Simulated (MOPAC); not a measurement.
# C2H4AlClSi (SMILES C#C[SiH2][AlH][Cl]) at MNDOD

Aim: the vertical ionisation energy of C2H4AlClSi at MNDOD, from 2 runs. 

Program for the calculation: MOPAC 23.2.5.

5 further runs of the same task are left out: 4 that didn't finish, 1 set aside as unsound or not needed.

### 1 The molecule

C2H4AlClSi: 9 atoms, total charge 0, spin state singlet. SMILES: `C#C[SiH2][AlH][Cl]`. The shape was relaxed beforehand at MNDOD. This is one conformer, not always the lowest.

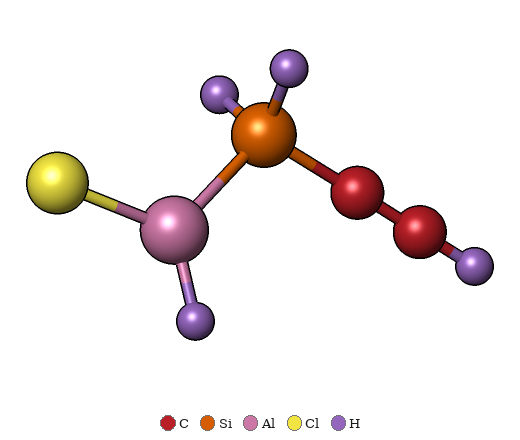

The structure, seen from a chosen angle (carbon red, silicon orange, aluminium pink, chlorine yellow, hydrogen purple).

### 2 Vibrational wavenumbers at MNDOD

c2h4alclsi.mop reads:

```
mndod thermo(200,600,200) force aux(precision=9) threads=1
C2H4AlClSi, MNDOD

C     -0.627044 +1     1.757125 +1     1.787802 +1
C     -0.364959 +1     0.722345 +1     1.225347 +1
Si     0.025487 +1    -0.810370 +1     0.374958 +1
Al     0.464776 +1    -0.340534 +1    -1.796202 +1
Cl     0.943186 +1    -1.934178 +1    -3.080261 +1
H     -0.856748 +1     2.659592 +1     2.281396 +1
H     -1.073507 +1    -1.719394 +1     0.458266 +1
H      1.162330 +1    -1.436348 +1     0.972292 +1
H      0.423769 +1     1.012620 +1    -2.312218 +1
```

The run is started by

```console
$ mopac c2h4alclsi.mop
```

c2h4alclsi.out:

```text
MOPAC v23.2.5
MNDOD CALCULATION RESULTS
[...]
           Empirical Formula: C2 H4 Si Al Cl  =     9 atoms
      MOLECULAR POINT GROUP   :   Cs
[...]
 DIPOLE           X         Y         Z       TOTAL
 POINT-CHG.    -0.734    -0.348    -0.041     0.813
 HYBRID        -1.071     0.011     0.005     1.071
 SUM           -1.805    -0.337    -0.035     1.837
          GRADIENT NORM =   0.09102
[...]
          ZERO POINT ENERGY      30.418 KCAL/MOL
[...]
 FREQUENCY             9.19         C 2 -- Si3         +23.1% (999.0%)      0.0%
[...]
 FREQUENCY            62.76         C 2 -- Si3         +21.0% (424.3%)      0.4%
[...]
 FREQUENCY          2221.40         C 1 -- C 2         +64.8% (101.2%)    100.0%
[...]
 FREQUENCY          2353.72         Si3 -- H 8         +49.8% ( 71.2%)     98.7%
[...]
 FREQUENCY          2364.10         Si3 -- H 7         +49.7% ( 70.1%)     98.3%
[...]
 FREQUENCY          3655.83         C 1 -- H 6         +96.4% ( 99.7%)    100.0%
[...]
   TEMP. (K)   PARTITION FUNCTION   H.O.F.    ENTHALPY  HEAT CAPACITY ENTROPY
                                   KCAL/MOL   CAL/MOLE    CAL/K/MOL  CAL/K/MOL
 298.00  VIB.     0.5631D+03                  2965.3680    18.5566    22.5373
         ROT.     0.3141D+06                   888.3052     2.9809    28.1349
         INT.     0.1769D+09                  3853.6732    21.5375    50.6722
         TRA.     0.1248D+28                  1480.5087     4.9681    40.2236
         TOT.                        0.332    5334.1819    26.5057    90.8958
 200.00  VIB.     0.1045D+03                  1401.3981    13.1315    16.2454
         ROT.     0.1727D+06                   596.1780     2.9809    26.9462
[...]
           FORCE CONSTANT IN CARTESIAN COORDINATES (Millidynes/A)
    ATOM   CHEMICAL       X               Y               Z
   NUMBER   SYMBOL  FORCE CONSTANT  FORCE CONSTANT  FORCE CONSTANT
      1       C       24.110724        1.345903        1.364347
      2       C       21.106933        1.077560        1.108310
      3      Si        5.639971        4.262551        4.569604
      4      Al        3.723382        3.323318        0.669134
      5      Cl        2.848162        0.229181        0.042834
      6       H        7.241656        0.401926        0.405785
      7       H        0.717453        0.747305        2.435719
      8       H        0.730577        1.234012        1.935888
      9       H        1.100608        1.449734        0.103292
[...]
 * JOB ENDED NORMALLY *
[...]
```

Run time: 0.22 s. Hardware: 1 thread of Intel Xeon 6975P-C (Granite Rapids), shared host.

### 3 The doublet cation: the energy at MNDOD

calc.mop reads:

```
MNDOD CHARGE=1 DISP 1SCF DOUBLET UHF AUX(PRECISION=9) THREADS=1
C2H4AlClSi energy

C -0.627044 1 1.757125 1 1.787802 1
C -0.364959 1 0.722345 1 1.225347 1
Si 0.025487 1 -0.810370 1 0.374958 1
Al 0.464776 1 -0.340534 1 -1.796202 1
Cl 0.943186 1 -1.934178 1 -3.080261 1
H -0.856748 1 2.659592 1 2.281396 1
H -1.073507 1 -1.719394 1 0.458266 1
H 1.162330 1 -1.436348 1 0.972292 1
H 0.423769 1 1.012620 1 -2.312218 1
```

The run is started by

```console
$ mopac calc.mop
```

calc.out:

```text
MOPAC v23.2.5
MNDOD CALCULATION RESULTS
[...]
           Empirical Formula: C2 H4 Si Al Cl  =     9 atoms
      MOLECULAR POINT GROUP   :   Cs
[...]
     SCF FIELD WAS ACHIEVED
[...]
                              SUM =        229.97682 KCAL/MOL = FINAL HEAT OF FORMATION
          TOTAL ENERGY            =       -702.48600 EV
          ELECTRONIC ENERGY       =      -1989.48874 EV
          CORE-CORE REPULSION     =       1287.00274 EV
          COSMO AREA              =        159.17 SQUARE ANGSTROMS
          COSMO VOLUME            =        154.12 CUBIC ANGSTROMS
          IONIZATION POTENTIAL    =         15.673976 EV
          ALPHA SOMO LUMO (EV)    =        -15.674 -5.735
          BETA  SOMO LUMO (EV)    =        -15.935 -9.612
          NO. OF ALPHA ELECTRONS  =         13
          NO. OF BETA  ELECTRONS  =         12
          MOLECULAR WEIGHT        =        118.5736         POINT GROUP:  Cs
[...]
                             CARTESIAN COORDINATES
   1    C       -0.627044000     1.757125000     1.787802000
   2    C       -0.364959000     0.722345000     1.225347000
   3   Si        0.025487000    -0.810370000     0.374958000
   4   Al        0.464776000    -0.340534000    -1.796202000
   5   Cl        0.943186000    -1.934178000    -3.080261000
   6    H       -0.856748000     2.659592000     2.281396000
   7    H       -1.073507000    -1.719394000     0.458266000
   8    H        1.162330000    -1.436348000     0.972292000
   9    H        0.423769000     1.012620000    -2.312218000
           Empirical Formula: C2 H4 Si Al Cl  =     9 atoms
      MOLECULAR POINT GROUP   :   Cs
[...]
              NET ATOMIC CHARGES AND DIPOLE CONTRIBUTIONS
  ATOM NO.   TYPE          CHARGE      No. of ELECS.   s-Pop       p-Pop       d-Pop
    1          C           0.195568        3.8044     1.24965     2.55478
    2          C          -0.479501        4.4795     1.28734     3.19216
    3         Si           0.951847        3.0482     1.04709     1.79770     0.20336
    4         Al           0.513399        2.4866     0.93098     1.31042     0.24521
    5         Cl           0.071307        6.9287     1.94475     4.97168     0.01226
    6          H           0.191564        0.8084     0.80844
    7          H          -0.156116        1.1561     1.15612
    8          H          -0.155887        1.1559     1.15589
    9          H          -0.132180        1.1322     1.13218
 DIPOLE           X         Y         Z       TOTAL
 POINT-CHG.    -0.680     1.793     2.020     2.785
 HYBRID        -0.250     0.852     0.638     1.093
 SUM           -0.930     2.645     2.657     3.863
[...]
                    (S**2)  =    0.767159
[...]
 * JOB ENDED NORMALLY *
[...]
```

It took 0.04 s on 1 thread of Intel Xeon 6975P-C (Granite Rapids), shared host.

### 4 Summary of results

At MNDOD:

| quantity | value |
| --- | --- |
| run 2, MNDOD: heat of formation | 0.3 kcal/mol |
| run 2, MNDOD: lowest harmonic wavenumber | 9 cm⁻¹ |
| run 2, MNDOD: highest harmonic wavenumber | 3656 cm⁻¹ |
| run 2, MNDOD: zero-point energy | 127.3 kJ/mol |
| doublet cation: total energy | -25.81588 Eh |
| doublet cation: HOMO energy (over α and β) | -15.67 eV |
| doublet cation: LUMO energy (over α and β) | -9.61 eV |
| doublet cation: heat of formation | 230.0 kcal/mol |
| doublet cation: ⟨S²⟩ | 0.767 |
| vertical ionisation energy (to the doublet cation) | 9.958 eV |

What this shows: Removing an electron at fixed nuclei costs 9.96 eV (961 kJ/mol). All 21 modes (run 2, MNDOD) are real, though the softest (9 cm⁻¹) is within numerical noise.
